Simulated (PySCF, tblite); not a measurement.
**C8H12Ge: geometry, infrared bands and NMR shifts**

Aim: predict the infrared bands and NMR shifts of C8H12Ge (`C=CC1=CC(C)=[CH][GeH2][CH2]1`).

Programs: tblite 0.8.0 and PySCF 2.14.0, with density-fitted response routines of our own. Each step states its level of theory. These are calculated values for one molecule in the gas phase, unless marked as measured. Atoms are numbered from 0 throughout.

## (1) Starting geometry

21 atoms, charge 0, multiplicity 1; geometry from: force field or distance geometry start.

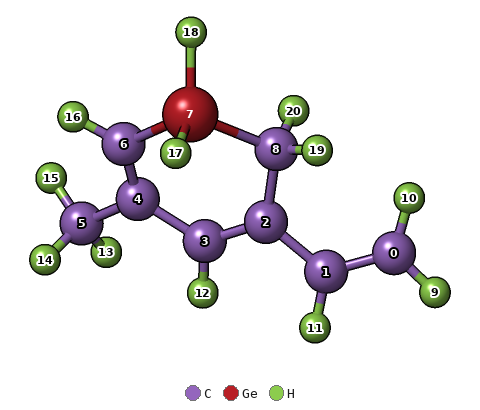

The starting geometry (carbon purple, germanium red, hydrogen green), atoms numbered.

## (2) Geometry optimisation with GFN2-xTB

What the job is given:

```
{"job": {"kind": "relax", "xc": "GFN2-xTB", "basis": "xTB"}, "charge": 0, "multiplicity": 1}
C      3.036200     1.625900    -0.019600
C      2.381800     0.466400     0.048200
C      0.914700     0.330800     0.072700
C      0.379100    -0.841000    -0.337600
C     -1.070100    -1.194700    -0.419700
C     -1.452200    -2.440700    -1.178000
C     -2.026700    -0.511900     0.212300
Ge    -1.588500     1.009700     1.274700
C      0.057900     1.534600     0.417200
H      4.105400     1.645000    -0.032300
H      2.499300     2.569300    -0.094300
H      2.984900    -0.442900     0.076200
H      1.060900    -1.630300    -0.623800
H     -0.702800    -2.656600    -1.977500
H     -1.481700    -3.290100    -0.470300
H     -2.444800    -2.326800    -1.645700
H     -3.060100    -0.832500     0.179500
H     -1.325300     0.572900     2.735400
H     -2.674100     2.114100     1.157000
H      0.584300     2.210100     1.132600
H     -0.187100     2.105600    -0.507400
```

On the command line:

```
> OMP_NUM_THREADS=1 python probes_run.py task.json out
```

One launch serves the whole session: the jobs run in the order shown.

Output:

```text
step      E/eV     max force
  0    -682.42709    1.107
  1    -682.51116    0.528
  2    -682.55230    0.566
  3    -682.58153    0.511
  4    -682.60875    0.444
  5    -682.62509    0.267
  6    -682.63598    0.345
  7    -682.64413    0.265
  8    -682.64993    0.209
  9    -682.65275    0.136
 10    -682.65439    0.086
 11    -682.65595    0.097
 12    -682.65820    0.125
 13    -682.66072    0.125
 14    -682.66283    0.118
 15    -682.66436    0.096
 16    -682.66555    0.071
 17    -682.66658    0.093
 18    -682.66757    0.084
 19    -682.66868    0.094
 20    -682.66996    0.083
 21    -682.67123    0.069
 22    -682.67228    0.067
 23    -682.67316    0.084
 24    -682.67405    0.091
 25    -682.67503    0.075
 26    -682.67600    0.064
 27    -682.67682    0.061
 28    -682.67746    0.075
 29    -682.67803    0.069
 30    -682.67866    0.066
 31    -682.67942    0.065
 32    -682.68031    0.087
 33    -682.68124    0.080
 34    -682.68214    0.087
 35    -682.68304    0.089
 36    -682.68399    0.082
 37    -682.68499    0.088
 38    -682.68592    0.060
 39    -682.68672    0.073
 40    -682.68744    0.080
 41    -682.68816    0.085
 42    -682.68886    0.064
 43    -682.68959    0.075
 44    -682.69039    0.086
 45    -682.69129    0.112
 46    -682.69211    0.125
 47    -682.69316    0.092
 48    -682.69436    0.077
 49    -682.69635    0.104
 50    -682.69764    0.132
 51    -682.69918    0.093
 52    -682.69994    0.110
 53    -682.70091    0.068
 54    -682.70185    0.065
 55    -682.70318    0.071
 56    -682.70416    0.075
 57    -682.70523    0.069
 58    -682.70604    0.061
 59    -682.70666    0.066
 60    -682.70725    0.064
 61    -682.70785    0.054
 62    -682.70858    0.060
 63    -682.70892    0.052
 64    -682.70952    0.035
 65    -682.70984    0.041
 66    -682.71014    0.044
 67    -682.71040    0.036
 68    -682.71063    0.031
 69    -682.71076    0.031
 70    -682.71086    0.029
 71    -682.71096    0.022
 72    -682.71113    0.025
 73    -682.71132    0.026
 74    -682.71155    0.035
 75    -682.71175    0.034
 76    -682.71196    0.035
 77    -682.71215    0.029
 78    -682.71230    0.020
 79    -682.71238    0.018
 80    -682.71243    0.017
 81    -682.71248    0.016
 82    -682.71253    0.014
 83    -682.71257    0.012
 84    -682.71259    0.010
 85    -682.71260    0.009
```

Along the way: (not every step is listed)

| step | energy from step 0 (eV) | largest force (eV/Å) |
| --- | --- | --- |
| 0 | 0.0000 | 1.1068 |
| 1 | -0.0841 | 0.5277 |
| 2 | -0.1252 | 0.5659 |
| 3 | -0.1544 | 0.5106 |
| 4 | -0.1817 | 0.4436 |
| 5 | -0.1980 | 0.2670 |
| 6 | -0.2089 | 0.3450 |
| 7 | -0.2170 | 0.2649 |
| 8 | -0.2228 | 0.2092 |
| 15 | -0.2373 | 0.0961 |
| 22 | -0.2452 | 0.0667 |
| 29 | -0.2509 | 0.0687 |
| 36 | -0.2569 | 0.0816 |
| 43 | -0.2625 | 0.0754 |
| 50 | -0.2705 | 0.1324 |
| 57 | -0.2781 | 0.0690 |
| 64 | -0.2824 | 0.0351 |
| 71 | -0.2839 | 0.0220 |
| 78 | -0.2852 | 0.0197 |
| 80 | -0.2853 | 0.0173 |
| 81 | -0.2854 | 0.0157 |
| 82 | -0.2854 | 0.0144 |
| 83 | -0.2855 | 0.0122 |
| 84 | -0.2855 | 0.0101 |
| 85 | -0.2855 | 0.0088 |

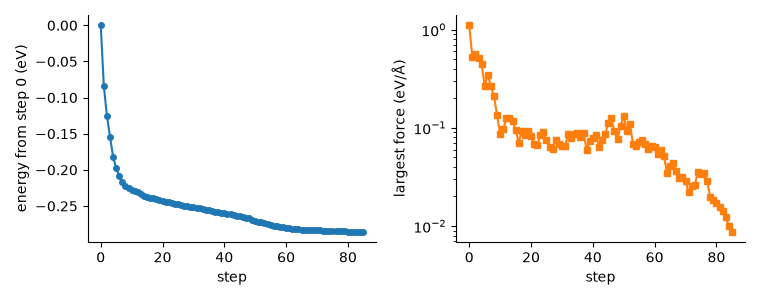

Energy and force, step by step.

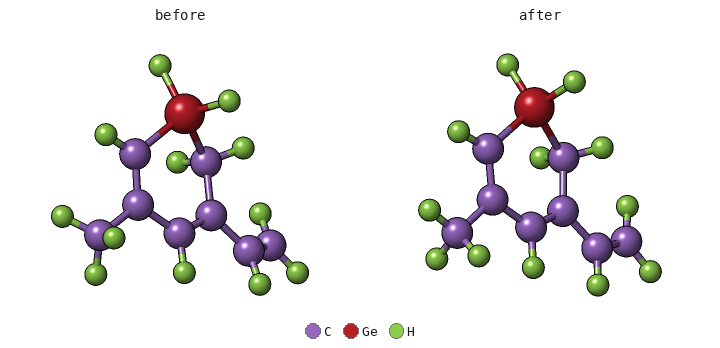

The geometry before (left) and after (right).

Close pairs (by a distance rule), those that changed most:

| bond | before (Å) | after (Å) | change (Å) |
| --- | --- | --- | --- |
| Ge7–H18 | 1.553 | 1.505 | -0.048 |
| C3–C4 | 1.494 | 1.451 | -0.043 |
| Ge7–C8 | 1.929 | 1.971 | +0.042 |
| Ge7–H17 | 1.547 | 1.509 | -0.038 |
| C5–H13 | 1.117 | 1.090 | -0.027 |
| C8–H19 | 1.116 | 1.090 | -0.026 |
| C6–Ge7 | 1.907 | 1.929 | +0.022 |
| C1–C2 | 1.474 | 1.454 | -0.019 |

The final coordinates are the input of the step that follows.

## (3) Infrared spectrum with GFN2-xTB

What the job is given:

```
{"job": {"kind": "ir", "xc": "GFN2-xTB", "basis": "xTB"}, "charge": 0, "multiplicity": 1}
C      3.048020     1.560303     0.060589
C      2.322289     0.455603    -0.090415
C      0.877611     0.338765     0.028541
C      0.308720    -0.823956    -0.349894
C     -1.089619    -1.208982    -0.369871
C     -1.370158    -2.482115    -1.117596
C     -2.075174    -0.528351     0.235970
Ge    -1.672140     1.097498     1.192795
C      0.117168     1.545003     0.497561
H      4.118181     1.541981    -0.056106
H      2.618415     2.519659     0.293079
H      2.833848    -0.466139    -0.342268
H      0.975660    -1.594203    -0.722110
H     -1.065357    -2.379157    -2.158850
H     -0.803541    -3.306773    -0.685790
H     -2.427722    -2.731710    -1.086687
H     -3.083289    -0.916157     0.182658
H     -1.687374     0.902008     2.689298
H     -2.666572     2.192519     0.915193
H      0.707533     2.080966     1.240419
H      0.004581     2.220182    -0.356986
```

Output:

```text
mode    cm-1     km/mol
  1      50.2      0.60
  2      82.2      0.03
  3     124.7      0.85
  4     159.5      0.04
  5     178.8      1.03
  6     195.9      0.58
  7     260.2      7.88
  8     300.2      2.48
  9     366.6      6.47
 10     377.6      0.35
 11     419.3     52.40
 12     458.3      1.67
 13     502.3      8.54
 14     540.7      4.08
 15     580.6     11.95
 16     623.1     74.93
 17     640.5      9.66
 18     697.5     50.71
 19     738.3     55.77
 20     770.1      8.92
 21     778.7     64.38
 22     852.0    242.58
 23     866.1      1.93
 24     875.8     16.01
 25     882.4     17.71
 26     959.2      7.02
 27    1004.5     11.85
 28    1016.9      2.61
 29    1024.2      5.81
 30    1025.9      4.82
 31    1111.8      7.85
 32    1135.3     14.40
 33    1168.0     14.03
 34    1235.6      3.73
 35    1292.3     12.43
 36    1309.2      8.60
 37    1379.4      5.82
 38    1400.3      4.64
 39    1412.7      0.17
 40    1438.3      5.51
 41    1481.9      4.23
 42    1484.0      8.25
 43    1586.9     11.09
 44    1645.0     43.15
 45    1660.6     12.35
 46    1924.8    382.76
 47    1983.6    512.40
 48    2913.8     30.73
 49    2977.8     21.48
 50    3000.5     25.84
 51    3012.1     15.81
 52    3030.5     17.68
 53    3035.5     21.14
 54    3039.5     74.97
 55    3044.9     65.38
 56    3109.3     16.23
 57    3129.9     52.04
```

The strongest bands and the atoms that carry them (share of the mass-weighted mode):

| cm⁻¹ | km/mol | atoms |
| --- | --- | --- |
| 623 | 74.9 | H17 40 %, H18 36 % |
| 738 | 55.8 | C6 50 %, H16 14 % |
| 779 | 64.4 | C8 23 %, H19 18 %, H20 16 %, C2 14 % |
| 852 | 242.6 | H18 39 %, H17 39 % |
| 1925 | 382.8 | H17 76 %, H18 23 % |
| 1984 | 512.4 | H18 76 %, H17 23 % |
| 3040 | 75.0 | H11 72 %, H12 17 % |
| 3045 | 65.4 | H15 84 % |

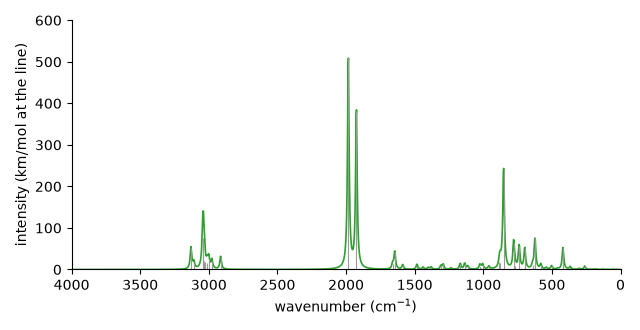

The infrared spectrum from these modes, unscaled. Lines are broadened to a width of 14 cm⁻¹ (Lorentzian).

## (4) Nuclear shieldings: PBE0/pcSseg-1

Settings changed since step 3:

```diff
@@ -1,2 +1,2 @@
-{"job": {"kind": "ir", "xc": "GFN2-xTB", "basis": "xTB"}, "charge": 0, "multiplicity": 1}
+{"job": {"kind": "nmr", "xc": "PBE0", "basis": "pcSseg-1"}, "charge": 0, "multiplicity": 1}
 C      3.048020     1.560303     0.060589
```

Level: GIAO PBE0/pcSseg-1 NMR shielding, non-relativistic, gas phase.

Output:

```text
coarse grid: 78520 points
cycle   1  E = -2388.0300073079  dE =  5.409e-01  |g| = 9.447e-01  |ddm| = 4.507e+00
cycle   2  E = -2388.0045865282  dE =  2.542e-02  |g| = 9.645e-01  |ddm| = 1.233e+00
cycle   3  E = -2388.1223938097  dE = -1.178e-01  |g| = 9.702e-02  |ddm| = 7.589e-01
cycle   4  E = -2388.1236877988  dE = -1.294e-03  |g| = 4.956e-02  |ddm| = 1.334e-01
cycle   5  E = -2388.1243447462  dE = -6.569e-04  |g| = 1.219e-02  |ddm| = 6.023e-02
cycle   6  E = -2388.1243822275  dE = -3.748e-05  |g| = 3.817e-03  |ddm| = 1.505e-02
cycle   7  E = -2388.1243856486  dE = -3.421e-06  |g| = 8.963e-04  |ddm| = 3.926e-03
final grid: 167168 points
cycle   8  E = -2388.1244154130  dE =  2.231e-07  |g| = 1.441e-03  |ddm| = 4.341e-03
cycle   9  E = -2388.1244142723  dE =  1.141e-06  |g| = 2.564e-03  |ddm| = 3.875e-03
cycle  10  E = -2388.1244159238  dE = -1.651e-06  |g| = 2.027e-04  |ddm| = 2.470e-03
cycle  11  E = -2388.1244159327  dE = -8.936e-09  |g| = 3.121e-05  |ddm| = 2.457e-04
cycle  12  E = -2388.1244159330  dE = -2.274e-10  |g| = 1.439e-05  |ddm| = 4.431e-05
converged SCF energy = -2388.1244159330

GIAO shielding tensors (ppm)
atom      isotropic    diamagn.    paramagn.     s11        s22        s33       span
  0 C       66.598     254.412    -187.814    -40.881     67.291    173.384    214.265
  1 C       35.751     251.533    -215.782    -75.157     45.912    136.498    211.654
  2 C       43.657     260.094    -216.437    -52.558     23.352    160.177    212.735
  3 C       49.515     255.711    -206.196    -42.963     58.816    132.693    175.656
  4 C       29.341     258.974    -229.632    -96.309     24.119    160.214    256.523
  5 C      154.613     245.785     -91.172    128.050    149.326    186.464     58.414
  6 C       64.688     259.023    -194.335    -39.994     71.304    162.754    202.748
  7 Ge    1517.117    2753.741   -1236.624   1451.187   1499.937   1600.226    149.039
  8 C      180.342     251.709     -71.367    161.953    187.870    191.203     29.249
  9 H       26.191      27.539      -1.348     24.237     25.111     29.226      4.989
 10 H       26.058      32.571      -6.513     22.883     24.327     30.964      8.081
 11 H       25.033      32.426      -7.393     22.815     23.391     28.893      6.078
 12 H       25.766      36.280     -10.514     22.851     23.957     30.491      7.640
 13 H       29.583      28.683       0.900     26.052     27.871     34.826      8.774
 14 H       29.576      28.425       1.151     25.940     27.928     34.860      8.919
 15 H       29.834      28.899       0.934     25.770     29.287     34.444      8.674
 16 H       25.582      32.916      -7.334     23.291     24.641     28.815      5.524
 17 H       27.374      29.001      -1.627     21.075     21.808     39.239     18.164
 18 H       27.582      29.127      -1.544     21.516     21.976     39.255     17.739
 19 H       29.871      32.544      -2.673     23.913     29.363     36.338     12.425
 20 H       29.867      31.583      -1.716     24.353     28.105     37.143     12.790
```

It took 82 s on 1 thread of Arm Neoverse V2, shared host; peak memory 1.1 GiB.

The references, computed at this level on geometries of the same kind, shield at (ppm): 1H TMS 31.72, 13C TMS 186.9, 73Ge GeMe4 1331. Their shielding less the atom's gives the shift. The references are single molecules in the gas phase. Atoms listed in one row are averaged.

| atoms | environment | σ (ppm) | δ (ppm) |
| --- | --- | --- | --- |
| C4 | fully substituted alkene carbon | 29.3 | 157.6 |
| C1 | alkene CH | 35.8 | 151.2 |
| C2 | fully substituted alkene carbon | 43.7 | 143.3 |
| C3 | alkene CH | 49.5 | 137.4 |
| C6 | alkene CH | 64.7 | 122.2 |
| C0 | terminal =CH2 carbon | 66.6 | 120.3 |
| C5 | allylic methyl carbon | 154.6 | 32.3 |
| C8 | allylic sp3 CH2 bonded to Ge | 180.3 | 6.6 |
| H11 | hydrogen on an alkene CH | 25.03 | 6.68 |
| H16 | hydrogen on an alkene CH | 25.58 | 6.13 |
| H12 | hydrogen on an alkene CH | 25.77 | 5.95 |
| H10 | hydrogen on a terminal =CH2 carbon | 26.06 | 5.66 |
| H9 | hydrogen on a terminal =CH2 carbon | 26.19 | 5.53 |
| H17, H18 | hydrogen on a germanium bonded to 2 C, in a 6-membered ring | 27.48 | 4.24 |
| H13, H14, H15 | hydrogen on an allylic methyl carbon | 29.66 | 2.05 |
| H19, H20 | hydrogen on an allylic sp3 CH2 bonded to Ge | 29.87 | 1.85 |
| Ge7 | germanium bonded to 2 C, 2 H, in a 6-membered ring | 1517 | -186 |

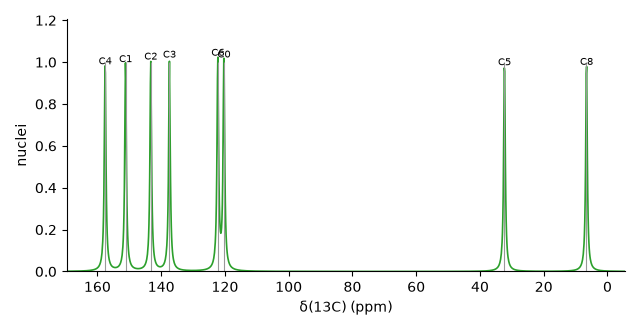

13C lines at the computed shifts, without couplings. Lines are broadened to a width of 0.60 ppm (Lorentzian).

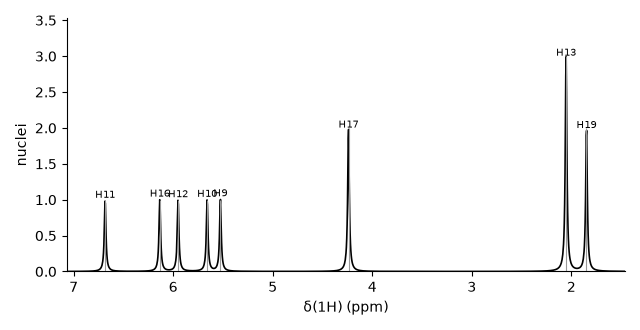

1H lines at the computed shifts, without couplings. Lines are broadened to a width of 0.02 ppm (Lorentzian).

The run also stored atomic charges by several schemes (e):

| atoms | Mulliken | IAO | Hirshfeld | ESP fit |
| --- | --- | --- | --- | --- |
| C0 | -0.12 | -0.32 | -0.10 | -0.36 |
| C1 | -0.16 | -0.14 | -0.05 | -0.31 |
| C2 | -0.20 | 0.03 | 0.01 | 0.45 |
| C3 | -0.05 | -0.18 | -0.06 | -0.55 |
| C4 | -0.25 | 0.03 | 0.01 | 0.51 |
| C5 | -0.15 | -0.42 | -0.12 | -0.66 |
| C6 | -0.36 | -0.42 | -0.15 | -0.57 |
| Ge7 | 0.59 | 0.65 | 0.33 | 0.46 |
| C8 | -0.42 | -0.52 | -0.15 | -0.56 |

Hirshfeld charges:

C0 -0.10; C1 -0.05; C2 0.01; C3 -0.06; C4 0.01; C5 -0.12; C6 -0.15; Ge7 0.33; C8 -0.15; H9 0.05; H10 0.04; H11 0.04; H12 0.04; H13 0.05; H14 0.05; H15 0.05; H16 0.04; H17 -0.08; H18 -0.08; H19 0.04; H20 0.04

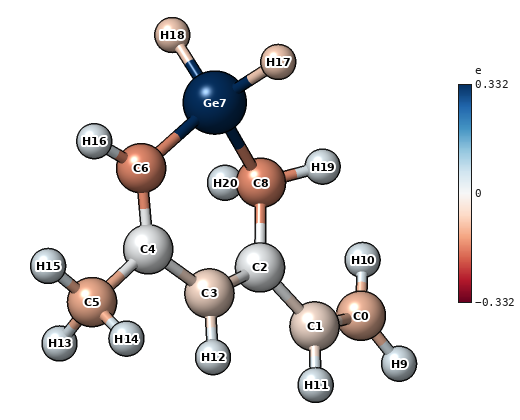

Hirshfeld charges, as colours on the atoms.

Mayer bond orders: C0–C1 1.91, C1–C2 1.13, C2–C3 1.69, C3–C4 1.09, C4–C5 1.07, C4–C6 1.76, C6–Ge7 0.90, Ge7–C8 0.92, C8–C2 1.03.

Ring of atoms C2, C3, C4, C6, Ge7, C8: NICS(0) 2.1, NICS(1) -0.5, NICS(1)zz 6.1 ppm (means of both faces).

Orbitals, density, ELF and potential are computed afterwards from the orbital file.

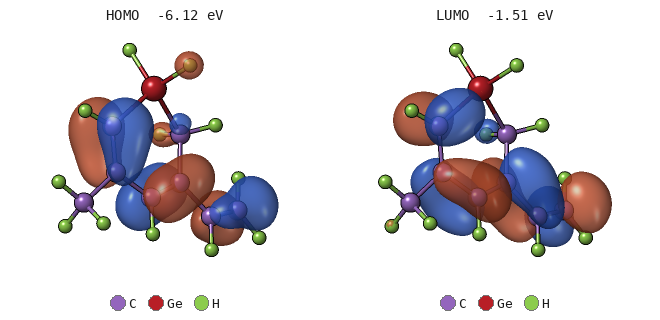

Frontier orbitals at PBE0/pcSseg-1; each surface holds 70 % of the orbital's density, blue and red mark the sign.

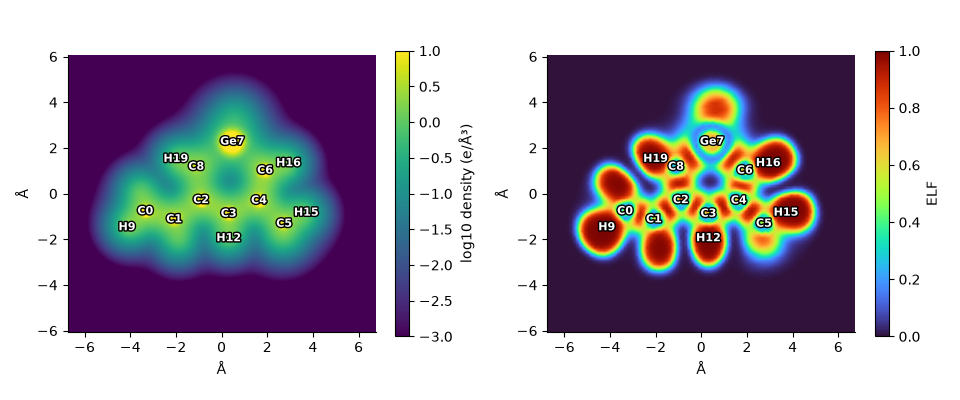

Density (left) and ELF (right) in a plane through or near 14 of the atoms.

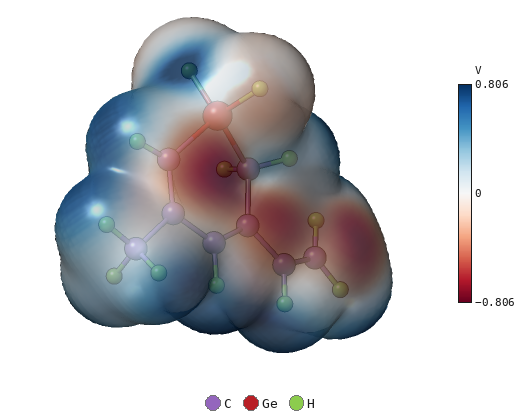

Electrostatic potential on the surface of density 0.002 e/bohr³; red is low, blue high. It runs from -0.66 V near C1 to 0.81 V near H12.

## (5) What came out

| quantity | value |
| --- | --- |
| strongest single infrared mode (GFN2-xTB) | 1984 cm⁻¹, 512 km/mol |
| zero-point energy (GFN2-xTB) | 103.4 kcal/mol |
| 13C shifts against TMS (PBE0/pcSseg-1) | 157.6, 151.2, 143.3, 137.4, 122.2, 120.3, 32.3, 6.6 ppm |
| 1H shifts against TMS (PBE0/pcSseg-1, means over atoms taken as alike) | 6.68, 6.13, 5.95, 5.66, 5.53, 4.24, 2.05, 1.85 ppm |
| 73Ge shifts against GeMe4 (PBE0/pcSseg-1) | -186 ppm |
| surface potential, least and greatest | -0.66 V and 0.81 V |

**Reading.** The optimisation took 85 steps and gained 0.286 eV; among the close pairs (by a distance rule), Ge7–H18 changed most, from 1.553 to 1.505 Å. No mode is imaginary among the 57: a minimum at this level. The strongest single mode, at 1984 cm⁻¹, moves mainly H18. GFN2-xTB is a fitted tight-binding method: band positions and strengths are rough. Its intensities can rank the bands wrongly. At PBE0/pcSseg-1: Shielding is most anisotropic at C4 (span 257 ppm, paramagnetic term -230 ppm). At PBE0/pcSseg-1, counted by nearest atom on the grid, the HOMO lies on C6 22 %; C0, C2, C3 about 15 % each, the LUMO on C2, C3, C6 about 16 % each; C0 13 %. Spin-orbit coupling is left out, which matters for shieldings and couplings at and beside the heavy atoms.
